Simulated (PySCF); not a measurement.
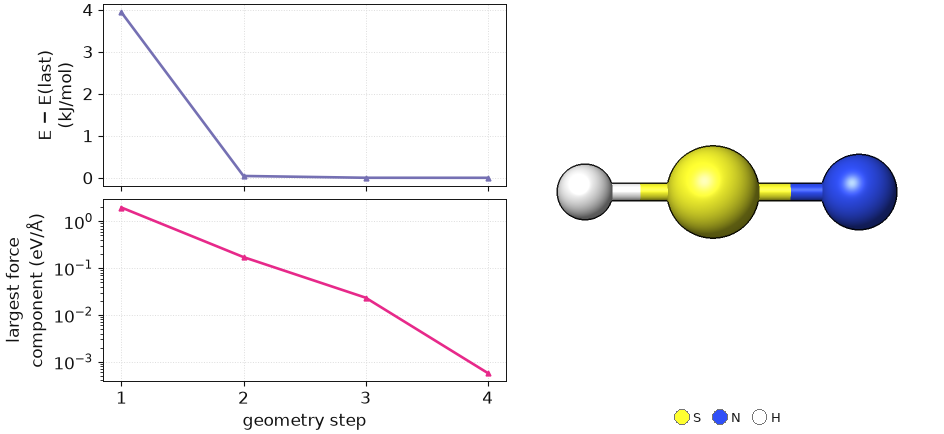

Beside the plot: the molecule at the start.

History of a geometry optimisation. The run: SNH molecule, by RKS-based PBE0, S def2-TZVP, N def2-TZVP, H def2-TZVP; non-relativistic Hamiltonian; density fitting in PySCF. The start has point group C∞v, which is kept. A held symmetry can leave a saddle point.

The optimisation met its thresholds at geometry 4, counting the start as the first. The energy fell by about 3.9 kJ/mol from the first step to the last. The largest force component goes from about 2 eV/Å at the start to 6 × 10⁻⁴ eV/Å at the end.

Timing: the PySCF run behind this (3 atoms in its input) needed 2 s on 4 threads (processor not recorded).
